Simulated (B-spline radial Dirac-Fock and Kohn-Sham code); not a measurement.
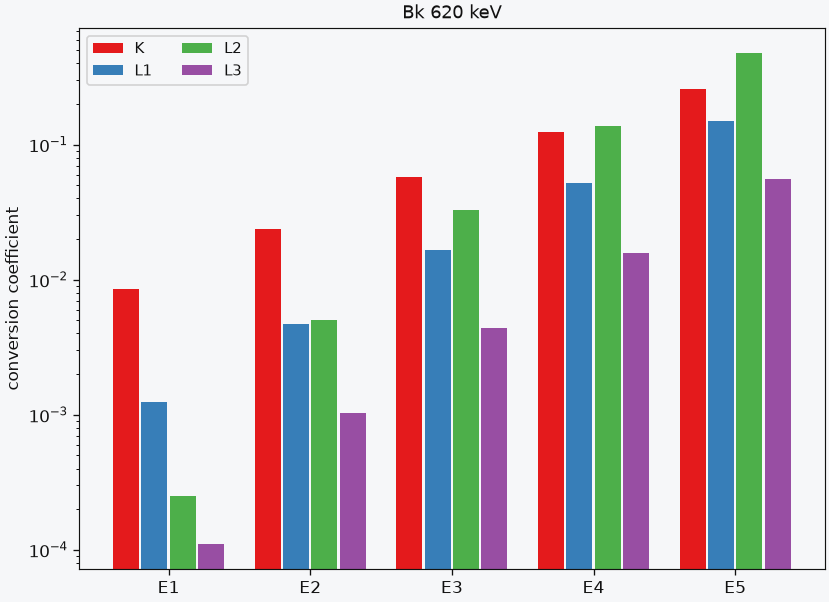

Internal conversion coefficients by shell for electric multipoles at a transition energy of 620 keV (K and L shells). The figure is for berkelium (Z = 97). Computed with a B-spline radial atomic code: a Dirac–Hartree–Slater potential of the neutral atom, no hole, surface-current nucleus.

The shells shown sum to 0.0101 (E1), 0.0347 (E2), 0.111 (E3), 0.329 (E4), 0.942 (E5). The largest bar is K for E1, K for E2, K for E3, L2 for E4, L2 for E5.
